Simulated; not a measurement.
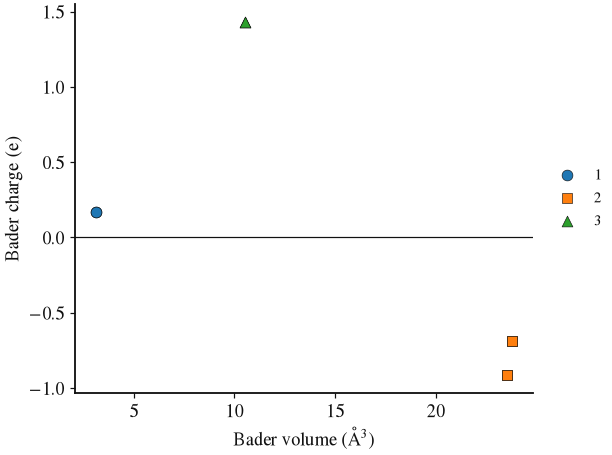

Bader charges of the atoms (positive: electrons lost), against the volumes of their basins.

Structure: FeHS₂, space group Pmn2_1 (No. 31), 8 atoms in the cell.

DFT with r2SCAN, PAW plane waves, Ueff = 2.4 eV on Fe d, spin-polarised, 3×4×5 k mesh.

Which number is which element?

Answer. 1 is H; 2 is S; 3 is Fe. The Bader charges are Fe +1.43 e, H +0.17 e and S from −0.91 to −0.69 e.

This magnetic state lies 61 meV an atom above the lowest one found. The structure was built from a prototype or by substitution, so it need not be a known phase.

The run behind this (8 atoms in its input) took 1.9 min on one thread (processor not recorded). The program was a development build.
